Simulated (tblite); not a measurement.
Geometry relaxation, with input and output: CH₂Br₂OSi

System: CH₂Br₂OSi.
Method: GFN2-xTB geometry optimisation, gas phase (tblite 0.8.0).

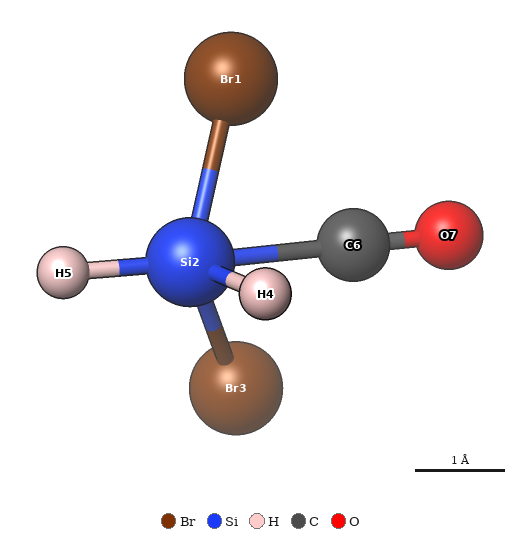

*The structure as given in the input (ball-and-stick view, seen at a tilt; atoms are numbered from 1 in the order of the input).*

Bond lengths as drawn: Br–Si 2.19 to 2.23 Å, C–O 1.14 Å, C–Si 1.93 Å and H–Si 1.47 to 1.48 Å.

The input
```
{"job": {"kind": "relax", "xc": "GFN2-xTB", "basis": "xTB"}, "charge": 0, "multiplicity": 1}
Br    -1.593600     1.373100    -0.025300
Si    -0.034000    -0.160500     0.011900
Br     1.964400     0.696300    -0.496200
H      0.058100    -0.681700     1.398000
H     -0.362000    -1.216000    -0.953200
C      0.412500     1.336400     1.149100
O      0.684900     2.224300     1.802800
```

The first line tells a small driver script what to run in tblite; the rest is the geometry in Å.

Machine: 1 CPU thread, shared host.

Run as:
```bash
OMP_NUM_THREADS=1 python <driver script> task.json out
```

What the program printed
```
step      E/eV     max force
  0    -464.94397    3.085
  1    -465.26323    2.705
  2    -465.48127    6.230
  3    -465.77173    1.086
  4    -465.83264    1.336
  5    -465.90371    1.238
  6    -465.95795    0.805
  7    -466.00151    0.835
  8    -466.03919    0.711
  9    -466.05566    0.450
 10    -466.06028    0.339
 11    -466.07548    0.384
 12    -466.10437    0.702
 13    -466.11728    2.827
 14    -466.15513    0.621
 15    -466.18135    0.516
 16    -466.15066    3.947
 17    -466.21967    0.644
 18    -466.22974    0.314
 19    -466.24013    1.334
 20    -466.24921    0.696
 21    -466.26948    0.580
 22    -466.28434    0.770
 23    -466.29396    0.247
 24    -466.29703    0.309
 25    -466.29866    0.335
 26    -466.29948    0.314
 27    -466.30185    0.165
 28    -466.30430    0.201
 29    -466.30712    0.444
 30    -466.31069    0.408
 31    -466.31221    0.136
 32    -466.31287    0.123
 33    -466.31381    0.072
 34    -466.31514    0.082
 35    -466.31638    0.216
 36    -466.31701    0.064
 37    -466.31747    0.194
 38    -466.31783    0.139
 39    -466.31862    0.082
 40    -466.31895    0.109
 41    -466.31963    0.113
 42    -466.31989    0.090
 43    -466.32032    0.053
 44    -466.32050    0.032
 45    -466.32055    0.019
 46    -466.32058    0.019
 47    -466.32063    0.025
 48    -466.32075    0.042
 49    -466.32095    0.053
 50    -466.32116    0.041
 51    -466.32127    0.025
 52    -466.32132    0.018
 53    -466.32135    0.022
 54    -466.32140    0.023
 55    -466.32145    0.019
 56    -466.32148    0.012
 57    -466.32149    0.004
```

Trajectory as extended XYZ (Å, eV, eV/Å), 30 of the 58 frames kept, from step=0 to step=57
```
7
Properties=species:S:1:pos:R:3:forces:R:3 step=0 energy=-464.94397
Br   -1.5936    1.3731   -0.0253   -2.6250   0.9430  -1.3180
Si   -0.0340   -0.1605    0.0119    0.3670  -1.6410   1.2350
Br    1.9644    0.6963   -0.4962    1.6720  -0.2330  -1.6910
H     0.0581   -0.6817    1.3980   -0.3020  -1.1370  -0.5200
H    -0.3620   -1.2160   -0.9532    0.0310   0.2240  -0.1830
C     0.4125    1.3364    1.1491    0.7020   0.9530   2.1750
O     0.6849    2.2243    1.8028    0.1550   0.8900   0.3020
7
Properties=species:S:1:pos:R:3:forces:R:3 step=2 energy=-465.48127
Br   -1.7511    1.4203   -0.1115    0.2240  -0.5270  -0.2120
Si   -0.0132   -0.2383    0.0886   -0.0310   1.3790  -1.1140
Br    2.0656    0.6756   -0.6064   -0.2670  -0.3980  -0.2440
H     0.0378   -0.7656    1.3720   -0.1300  -1.5300   1.2450
H    -0.3600   -1.2016   -0.9666    0.0710   0.2290  -0.0290
C     0.4397    1.3443    1.2517    1.3400   5.1740   3.2020
O     0.7114    2.3373    1.8593   -1.2070  -4.3280  -2.8480
7
Properties=species:S:1:pos:R:3:forces:R:3 step=4 energy=-465.83264
Br   -1.7674    1.4071   -0.1335    0.3130  -0.5480  -0.1630
Si   -0.0110   -0.2069    0.0822   -0.0050   0.6970   0.0010
Br    2.0721    0.6576   -0.6332   -0.3780  -0.3840  -0.1480
H     0.0301   -0.8198    1.3912   -0.1240  -0.6600  -0.0740
H    -0.3570   -1.1910   -0.9690    0.1100   0.3610   0.1080
C     0.4540    1.3914    1.2994   -0.2160  -0.6680  -0.2240
O     0.7095    2.3336    1.8501    0.3010   1.2020   0.5000
7
Properties=species:S:1:pos:R:3:forces:R:3 step=6 energy=-465.95795
Br   -1.7828    1.3664   -0.1755    0.4400  -0.3810   0.0190
Si   -0.0060   -0.1571    0.0931   -0.0730  -0.3010   0.4900
Br    2.0642    0.6130   -0.6810   -0.4490  -0.1820   0.1000
H     0.0116   -0.9191    1.3885   -0.0600   0.1830  -0.7820
H    -0.3454   -1.1503   -0.9630    0.1100   0.4170   0.1630
C     0.4662    1.4218    1.3642   -0.0810  -0.2600  -0.0730
O     0.7226    2.3973    1.8608    0.1120   0.5240   0.0830
7
Properties=species:S:1:pos:R:3:forces:R:3 step=8 energy=-466.03919
Br   -1.7497    1.3074   -0.1962    0.0820   0.0340   0.0550
Si   -0.0088   -0.1326    0.1206    0.0190  -0.6680   0.2440
Br    2.0184    0.5705   -0.6978   -0.1610   0.0440   0.1380
H    -0.0038   -0.9737    1.3425   -0.0050   0.3220  -0.4270
H    -0.3302   -1.0948   -0.9476    0.0030   0.1120  -0.0480
C     0.4725    1.4454    1.4086    0.1440   0.3550   0.3420
O     0.7319    2.4497    1.8570   -0.0830  -0.2000  -0.3040
7
Properties=species:S:1:pos:R:3:forces:R:3 step=10 energy=-466.06028
Br   -1.7361    1.2986   -0.1939    0.0360   0.0590   0.0620
Si   -0.0090   -0.1514    0.1306    0.0250  -0.1170  -0.2220
Br    2.0017    0.5670   -0.6907   -0.0720   0.0560   0.1120
H    -0.0056   -0.9671    1.3209    0.0010  -0.0650   0.1480
H    -0.3284   -1.0838   -0.9482   -0.0500  -0.0810  -0.1900
C     0.4749    1.4492    1.4190    0.0850   0.1150   0.3070
O     0.7327    2.4594    1.8495   -0.0260   0.0320  -0.2180
7
Properties=species:S:1:pos:R:3:forces:R:3 step=12 energy=-466.10437
Br   -1.7144    1.3004   -0.1810    0.2690  -0.1730   0.1260
Si   -0.0033   -0.2153    0.1069   -0.2810   0.5600  -0.3160
Br    1.9654    0.5735   -0.6600    0.1030   0.0290   0.0120
H    -0.0092   -0.9719    1.3131    0.0030  -0.2920   0.3670
H    -0.3373   -1.0852   -0.9951   -0.1010  -0.3270  -0.3430
C     0.4926    1.4572    1.4964    0.0200   0.1690   0.2980
O     0.7365    2.5134    1.8067   -0.0140   0.0330  -0.1430
7
Properties=species:S:1:pos:R:3:forces:R:3 step=14 energy=-466.15513
Br   -1.6827    1.2989   -0.1608    0.2960  -0.2940   0.1040
Si   -0.0080   -0.2634    0.0687   -0.5270   0.3280   0.0290
Br    1.9334    0.5841   -0.6252    0.2650   0.0110  -0.0950
H    -0.0118   -0.9831    1.3204    0.0040  -0.0460  -0.1070
H    -0.3513   -1.1022   -1.0573   -0.0560  -0.2860  -0.2000
C     0.5114    1.4751    1.5795   -0.0240   0.0790   0.2630
O     0.7392    2.5626    1.7619    0.0420   0.2080   0.0040
7
Properties=species:S:1:pos:R:3:forces:R:3 step=16 energy=-466.15066
Br   -1.5901    1.2468   -0.1264   -0.2580   0.0860   0.0910
Si   -0.0607   -0.3502    0.0055   -0.0420  -0.3340  -0.1560
Br    1.8706    0.5851   -0.5731    0.2060  -0.0760   0.0210
H    -0.0264   -1.0381    1.2936   -0.0060   0.2210  -0.4110
H    -0.3763   -1.1288   -1.1943    0.0400  -0.1190   0.2680
C     0.5601    1.5582    1.8027    0.6440   3.8690  -0.4410
O     0.7531    2.6990    1.6791   -0.5840  -3.6460   0.6280
7
Properties=species:S:1:pos:R:3:forces:R:3 step=18 energy=-466.22974
Br   -1.6274    1.2629   -0.1386   -0.0980  -0.0190   0.0570
Si   -0.0506   -0.3101    0.0286   -0.0030  -0.1240  -0.1630
Br    1.9060    0.5829   -0.5983    0.0330  -0.0970   0.0320
H    -0.0208   -1.0165    1.2980   -0.0030   0.1560  -0.2730
H    -0.3669   -1.1265   -1.1394    0.0090  -0.1260   0.1180
C     0.5408    1.5362    1.7133    0.0150   0.0680   0.1090
O     0.7491    2.6430    1.7235    0.0470   0.1420   0.1180
7
Properties=species:S:1:pos:R:3:forces:R:3 step=20 energy=-466.24921
Br   -1.6103    1.2527   -0.1224   -0.1300  -0.0270   0.0410
Si   -0.0658   -0.3449   -0.0052    0.1270  -0.0210  -0.1400
Br    1.8948    0.5807   -0.5794   -0.0540  -0.1600   0.0470
H    -0.0242   -1.0210    1.2790   -0.0060   0.1440  -0.2480
H    -0.3762   -1.1504   -1.1777    0.0030  -0.1230   0.1050
C     0.5566    1.5712    1.7802    0.1220   0.6850  -0.0060
O     0.7554    2.6837    1.7126   -0.0620  -0.4980   0.2020
7
Properties=species:S:1:pos:R:3:forces:R:3 step=22 energy=-466.28434
Br   -1.6139    1.2318   -0.1027   -0.0150  -0.1110   0.0030
Si   -0.0765   -0.3802   -0.0646    0.0620   0.2810  -0.1060
Br    1.8876    0.5517   -0.5632   -0.0490  -0.1210   0.0060
H    -0.0313   -1.0212    1.2205    0.0110   0.0010   0.0790
H    -0.3869   -1.2005   -1.2107   -0.0440  -0.1620  -0.1010
C     0.5802    1.6465    1.8695   -0.1200  -0.6370   0.0440
O     0.7711    2.7438    1.7382    0.1550   0.7500   0.0760
7
Properties=species:S:1:pos:R:3:forces:R:3 step=24 energy=-466.29703
Br   -1.6178    1.2041   -0.0918   -0.0260  -0.0390  -0.0200
Si   -0.0873   -0.4000   -0.1139    0.0130   0.0850  -0.0700
Br    1.8810    0.5192   -0.5563    0.0140  -0.0350  -0.0220
H    -0.0396   -1.0352    1.1735    0.0110  -0.0180   0.1300
H    -0.3969   -1.2431   -1.2469   -0.0300  -0.0580  -0.0660
C     0.6038    1.7178    1.9630   -0.0510  -0.2180  -0.0540
O     0.7871    2.8091    1.7595    0.0700   0.2830   0.1030
7
Properties=species:S:1:pos:R:3:forces:R:3 step=26 energy=-466.29948
Br   -1.6307    1.1975   -0.0970    0.0260  -0.0440  -0.0160
Si   -0.0864   -0.3949   -0.1207   -0.0350  -0.0660  -0.0130
Br    1.8877    0.5072   -0.5650   -0.0040  -0.0060  -0.0100
H    -0.0411   -1.0401    1.1687    0.0120   0.0590   0.0240
H    -0.3983   -1.2518   -1.2483   -0.0110   0.0100  -0.0100
C     0.6073    1.7314    1.9753   -0.0570  -0.2470  -0.0590
O     0.7919    2.8226    1.7741    0.0690   0.2940   0.0850
7
Properties=species:S:1:pos:R:3:forces:R:3 step=28 energy=-466.30430
Br   -1.6527    1.1897   -0.1144    0.0860  -0.0310   0.0030
Si   -0.0808   -0.3800   -0.1108   -0.0440  -0.1140   0.0400
Br    1.9021    0.4944   -0.5866   -0.0560   0.0180   0.0220
H    -0.0372   -1.0259    1.1821    0.0180   0.1110  -0.0390
H    -0.3970   -1.2479   -1.2279   -0.0110  -0.0140  -0.0360
C     0.5994    1.7196    1.9407    0.0190   0.1690  -0.1080
O     0.7964    2.8220    1.8041   -0.0120  -0.1390   0.1170
7
Properties=species:S:1:pos:R:3:forces:R:3 step=29 energy=-466.30712
Br   -1.6585    1.1853   -0.1187    0.0870  -0.0140  -0.0040
Si   -0.0797   -0.3777   -0.1108   -0.0290  -0.0900   0.0660
Br    1.9064    0.4900   -0.5916   -0.0690   0.0240   0.0180
H    -0.0332   -1.0074    1.1891    0.0160   0.0860  -0.0350
H    -0.3983   -1.2517   -1.2205   -0.0130  -0.0340  -0.0580
C     0.5946    1.7130    1.9183    0.0710   0.4270  -0.1010
O     0.7989    2.8204    1.8213   -0.0640  -0.3990   0.1130
7
Properties=species:S:1:pos:R:3:forces:R:3 step=31 energy=-466.31221
Br   -1.6516    1.1783   -0.1121    0.0230   0.0280  -0.0480
Si   -0.0844   -0.3904   -0.1254    0.0160  -0.0280   0.0450
Br    1.9023    0.4878   -0.5832   -0.0550   0.0180  -0.0320
H    -0.0268   -0.9737    1.1899    0.0060  -0.0330   0.0410
H    -0.4051   -1.2729   -1.2282   -0.0010  -0.0170  -0.0370
C     0.5928    1.7182    1.9035    0.0240   0.1300  -0.0320
O     0.8030    2.8246    1.8426   -0.0120  -0.0970   0.0630
7
Properties=species:S:1:pos:R:3:forces:R:3 step=33 energy=-466.31381
Br   -1.6508    1.1776   -0.1190    0.0170   0.0280  -0.0470
Si   -0.0835   -0.3924   -0.1202   -0.0090  -0.0340  -0.0330
Br    1.8996    0.4880   -0.5887   -0.0380   0.0190  -0.0370
H    -0.0230   -0.9619    1.1999    0.0020  -0.0550   0.0470
H    -0.4061   -1.2756   -1.2265    0.0150   0.0100   0.0290
C     0.5896    1.7153    1.8828    0.0000  -0.0180   0.0050
O     0.8045    2.8210    1.8589    0.0130   0.0510   0.0370
7
Properties=species:S:1:pos:R:3:forces:R:3 step=35 energy=-466.31638
Br   -1.6535    1.1667   -0.1417    0.0280   0.0280  -0.0240
Si   -0.0857   -0.4036   -0.1206   -0.0400  -0.0500  -0.0460
Br    1.8901    0.4756   -0.6102   -0.0050   0.0420  -0.0220
H    -0.0206   -0.9619    1.2068   -0.0050  -0.0290  -0.0120
H    -0.4077   -1.2857   -1.2301    0.0150   0.0000   0.0740
C     0.5933    1.7390    1.8793   -0.0350  -0.2020   0.0170
O     0.8144    2.8418    1.9036    0.0420   0.2110   0.0130
7
Properties=species:S:1:pos:R:3:forces:R:3 step=37 energy=-466.31747
Br   -1.6534    1.1568   -0.1571    0.0300   0.0270  -0.0110
Si   -0.0911   -0.4178   -0.1286    0.0000   0.0120   0.0090
Br    1.8817    0.4652   -0.6251   -0.0130   0.0410  -0.0050
H    -0.0212   -0.9688    1.2029   -0.0100  -0.0140  -0.0330
H    -0.4095   -1.2975   -1.2357   -0.0090  -0.0570   0.0260
C     0.6002    1.7660    1.8955   -0.0340  -0.1910   0.0070
O     0.8236    2.8680    1.9352    0.0350   0.1810   0.0060
7
Properties=species:S:1:pos:R:3:forces:R:3 step=39 energy=-466.31862
Br   -1.6454    1.1606   -0.1569    0.0260   0.0090  -0.0100
Si   -0.0946   -0.4247   -0.1346    0.0380   0.0720   0.0080
Br    1.8762    0.4716   -0.6234   -0.0390   0.0150   0.0020
H    -0.0246   -0.9797    1.1936   -0.0070  -0.0200   0.0080
H    -0.4108   -1.3065   -1.2380   -0.0180  -0.0640  -0.0110
C     0.6048    1.7725    1.9168    0.0130   0.0600  -0.0060
O     0.8246    2.8781    1.9297   -0.0140  -0.0720   0.0100
7
Properties=species:S:1:pos:R:3:forces:R:3 step=41 energy=-466.31963
Br   -1.6332    1.1685   -0.1644    0.0040  -0.0010  -0.0030
Si   -0.0943   -0.4273   -0.1333   -0.0080   0.0080  -0.0200
Br    1.8645    0.4832   -0.6270    0.0140   0.0130  -0.0070
H    -0.0258   -0.9872    1.1945   -0.0060   0.0050  -0.0170
H    -0.4120   -1.3172   -1.2346   -0.0020  -0.0130   0.0410
C     0.6062    1.7729    1.9185    0.0190   0.0980  -0.0030
O     0.8249    2.8790    1.9334   -0.0210  -0.1110   0.0100
7
Properties=species:S:1:pos:R:3:forces:R:3 step=43 energy=-466.32032
Br   -1.6295    1.1741   -0.1719   -0.0040  -0.0040  -0.0070
Si   -0.0929   -0.4230   -0.1328   -0.0270  -0.0330  -0.0190
Br    1.8613    0.4903   -0.6335    0.0280   0.0100  -0.0150
H    -0.0254   -0.9841    1.1949   -0.0020   0.0200  -0.0160
H    -0.4128   -1.3290   -1.2220    0.0050   0.0180   0.0420
C     0.6041    1.7696    1.9063    0.0100   0.0410   0.0130
O     0.8255    2.8740    1.9461   -0.0100  -0.0520   0.0010
7
Properties=species:S:1:pos:R:3:forces:R:3 step=45 energy=-466.32055
Br   -1.6316    1.1734   -0.1768    0.0010  -0.0060  -0.0110
Si   -0.0935   -0.4222   -0.1354    0.0020  -0.0040   0.0020
Br    1.8627    0.4894   -0.6394   -0.0010   0.0010  -0.0110
H    -0.0250   -0.9799    1.1929    0.0010   0.0190   0.0030
H    -0.4135   -1.3361   -1.2153   -0.0030   0.0040   0.0040
C     0.6038    1.7722    1.9022    0.0030  -0.0030   0.0180
O     0.8274    2.8751    1.9589   -0.0030  -0.0110  -0.0040
7
Properties=species:S:1:pos:R:3:forces:R:3 step=47 energy=-466.32063
Br   -1.6329    1.1715   -0.1798    0.0030  -0.0040  -0.0120
Si   -0.0939   -0.4231   -0.1370    0.0160   0.0180   0.0060
Br    1.8633    0.4878   -0.6429   -0.0150  -0.0040  -0.0070
H    -0.0247   -0.9763    1.1927    0.0020   0.0120   0.0120
H    -0.4142   -1.3387   -1.2140   -0.0050  -0.0080  -0.0110
C     0.6042    1.7741    1.9033    0.0010  -0.0140   0.0170
O     0.8285    2.8765    1.9648   -0.0010   0.0000  -0.0050
7
Properties=species:S:1:pos:R:3:forces:R:3 step=49 energy=-466.32095
Br   -1.6341    1.1683   -0.1924    0.0030   0.0040  -0.0100
Si   -0.0926   -0.4233   -0.1394    0.0260   0.0460   0.0080
Br    1.8632    0.4882   -0.6558   -0.0360  -0.0140   0.0010
H    -0.0235   -0.9618    1.1955    0.0090  -0.0010   0.0210
H    -0.4173   -1.3464   -1.2074    0.0000  -0.0220  -0.0260
C     0.6049    1.7727    1.9080   -0.0020  -0.0260   0.0110
O     0.8297    2.8742    1.9786    0.0010   0.0130  -0.0060
7
Properties=species:S:1:pos:R:3:forces:R:3 step=51 energy=-466.32127
Br   -1.6317    1.1697   -0.2055   -0.0040   0.0130  -0.0030
Si   -0.0892   -0.4198   -0.1384   -0.0070   0.0190   0.0000
Br    1.8603    0.4942   -0.6677   -0.0200  -0.0140   0.0030
H    -0.0222   -0.9475    1.2014    0.0150  -0.0020   0.0060
H    -0.4196   -1.3516   -1.1988    0.0160  -0.0100  -0.0080
C     0.6047    1.7626    1.9132   -0.0020  -0.0200   0.0030
O     0.8280    2.8644    1.9829    0.0020   0.0150  -0.0020
7
Properties=species:S:1:pos:R:3:forces:R:3 step=53 energy=-466.32135
Br   -1.6303    1.1729   -0.2043   -0.0060   0.0110  -0.0010
Si   -0.0889   -0.4176   -0.1363   -0.0210  -0.0070   0.0000
Br    1.8590    0.4965   -0.6657   -0.0010  -0.0070  -0.0010
H    -0.0217   -0.9489    1.2027    0.0120   0.0050  -0.0060
H    -0.4182   -1.3492   -1.1985    0.0160   0.0010   0.0050
C     0.6042    1.7578    1.9134    0.0010   0.0030   0.0020
O     0.8262    2.8605    1.9758   -0.0010  -0.0060   0.0000
7
Properties=species:S:1:pos:R:3:forces:R:3 step=55 energy=-466.32145
Br   -1.6311    1.1761   -0.2051   -0.0030   0.0030   0.0000
Si   -0.0908   -0.4156   -0.1354   -0.0110  -0.0140   0.0020
Br    1.8577    0.4962   -0.6659    0.0050  -0.0010  -0.0020
H    -0.0191   -0.9470    1.2035    0.0030   0.0070  -0.0090
H    -0.4154   -1.3493   -1.1973    0.0060   0.0050   0.0070
C     0.6038    1.7542    1.9138    0.0030   0.0190   0.0010
O     0.8251    2.8573    1.9735   -0.0030  -0.0190   0.0010
7
Properties=species:S:1:pos:R:3:forces:R:3 step=57 energy=-466.32149
Br   -1.6324    1.1758   -0.2097    0.0000   0.0000   0.0000
Si   -0.0920   -0.4157   -0.1366    0.0010  -0.0010   0.0010
Br    1.8567    0.4945   -0.6706    0.0000   0.0000  -0.0010
H    -0.0173   -0.9415    1.2039   -0.0010   0.0010  -0.0010
H    -0.4148   -1.3531   -1.1952    0.0000   0.0000   0.0000
C     0.6041    1.7548    1.9151    0.0000   0.0040   0.0000
O     0.8260    2.8572    1.9803    0.0000  -0.0040   0.0000
```

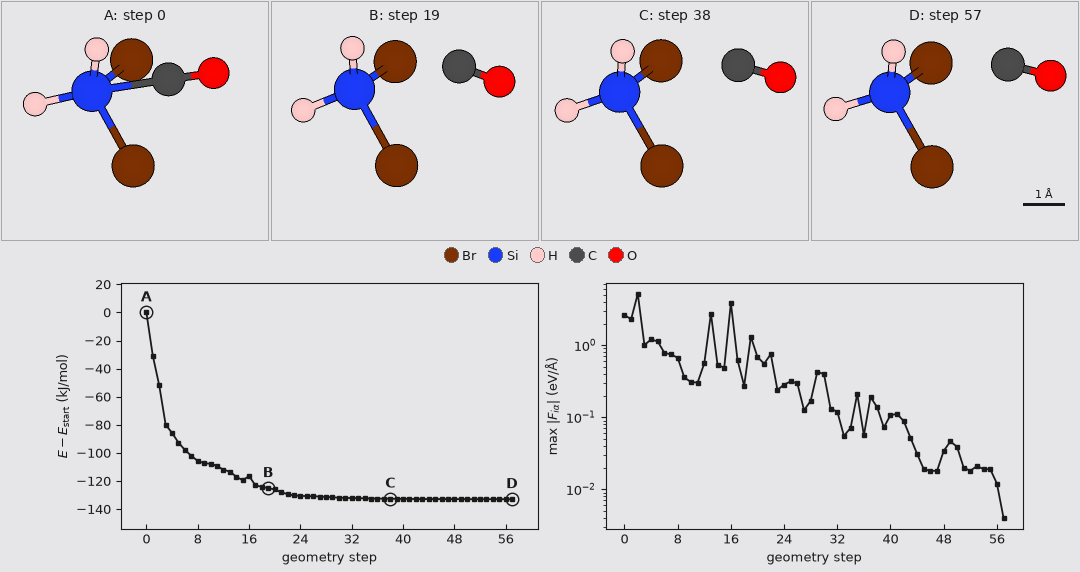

*Frames of the relaxation (ball-and-stick view, seen at a tilt) above the curves, on which the letters mark them (steps are counted from 0).*

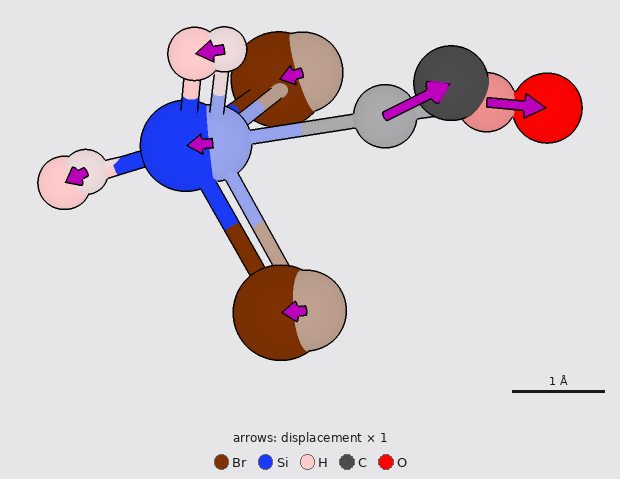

*Start (faint) and end (solid) with the displacements as pink arrows, at true length (ball-and-stick view, seen at a tilt). The two geometries are laid on each other by the best rigid fit.*

The energy falls by 132.9 kJ/mol in 57 geometry steps. The largest force component goes from 2.6 to 0.004 eV/Å. C6 moves most after the best rigid fit: 0.89 Å. By element the largest moves are C 0.89 Å, O 0.67 Å, H 0.33 Å, Si 0.30 Å, Br 0.29 Å. Among the contacts that change: Si2–C6 1.932 → 3.067 Å, Si2–H4 1.484 → 1.442 Å, Br1–Si2 2.188 → 2.216 Å, Si2–H5 1.467 → 1.450 Å. Bonds break: Si2–C6 (1.93 → 3.07 Å). Among the angles that change: H4–Si2–H5 112.1° → 117.0°, Br1–Si2–Br3 111.4° → 108.0°, Br1–Si2–H5 109.5° → 106.6°. (Atoms are counted from 1 in the order of the input.)

Key numbers

| quantity | value |
| --- | --- |
| outcome | converged |
| total energy | −466.3215 eV |
| wall time | 0.52 s |
| peak memory | 0.36 GiB |

Notes

The bonding changed during the run.

Hardware used: one thread of Arm Neoverse V2. The machine was shared with other jobs.
